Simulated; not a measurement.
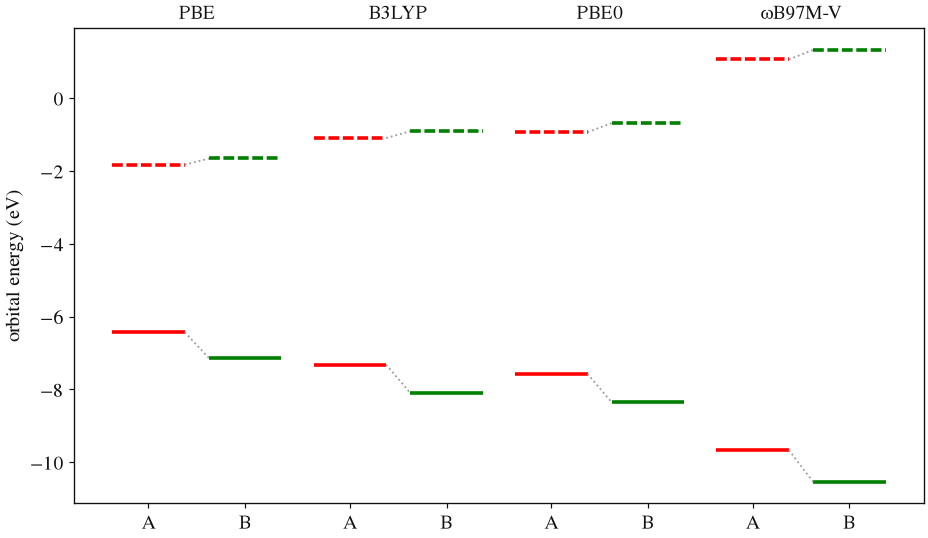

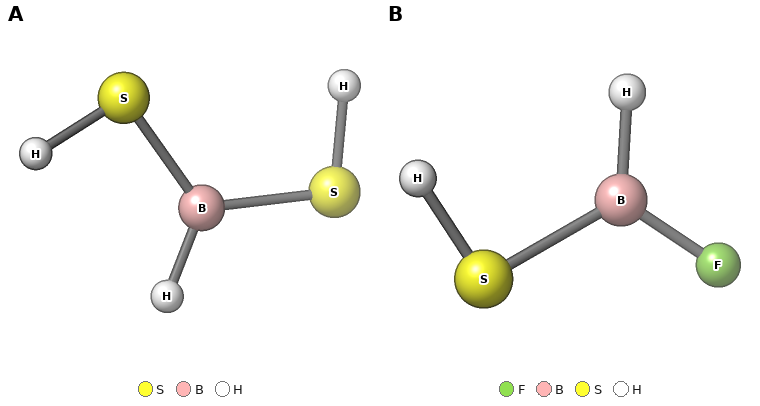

One change: A, BH₃S₂ (SMILES SBS), becomes B, BH₂SF (SMILES FBS). SH on B is replaced by F. HOMO (solid) and LUMO (dashed) computed in def2-TZVPP at PBE0-D4/def2-TZVP geometries, both minima by their frequencies, gas phase. Empty levels above zero depend strongly on the basis.

What does the change do to HOMO and LUMO?

Answer. PBE: the HOMO falls by 0.71 eV, the LUMO rises by 0.17 eV, and the separation goes from 4.60 to 5.48 eV. B3LYP: the HOMO falls by 0.78 eV, the LUMO rises by 0.18 eV, and the separation goes from 6.23 to 7.19 eV. PBE0: the HOMO falls by 0.79 eV, the LUMO rises by 0.25 eV, and the separation goes from 6.64 to 7.67 eV. ωB97M-V: the HOMO falls by 0.87 eV, the LUMO rises by 0.26 eV, and the separation goes from 10.73 to 11.86 eV.

Do the functionals agree on the effect?

Answer. They agree on the direction for both levels; the HOMO shift lies between −0.87 and −0.71 eV and the LUMO shift between 0.17 and 0.26 eV, while the separations themselves differ by up to 6.4 eV between functionals.
